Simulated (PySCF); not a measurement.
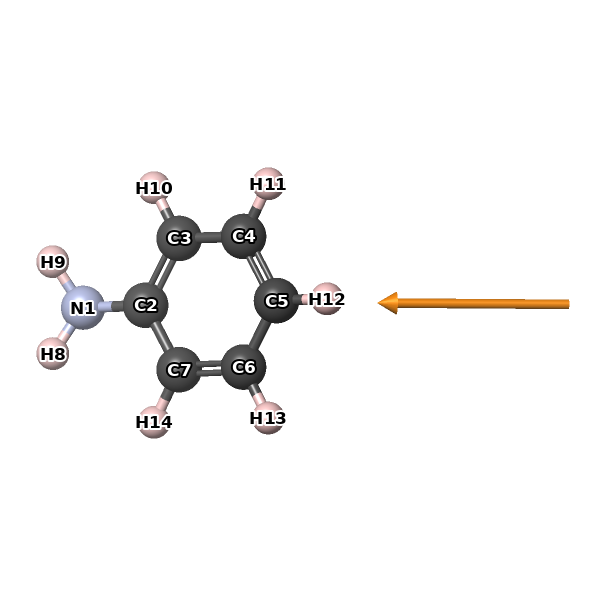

The arrow beside the molecule shows the direction of the dipole moment, from the negative to the positive end (its length means nothing). The computed structure is the end point of a PBE0-D3(BJ)/def2-SVP optimisation. No frequency run is at hand to confirm it as a minimum. Level of theory: PBE0/6-31G, gas phase (PySCF 2.14.0).

### How large is the dipole moment?

1.92 D; it points from the side of H12 to the side of H8, H9 (the outermost atoms at the two ends).

The PBE0/6-31G NMR shielding run behind this (14 atoms in its input) needed 7.1 s (wall time) on one thread (processor not recorded).
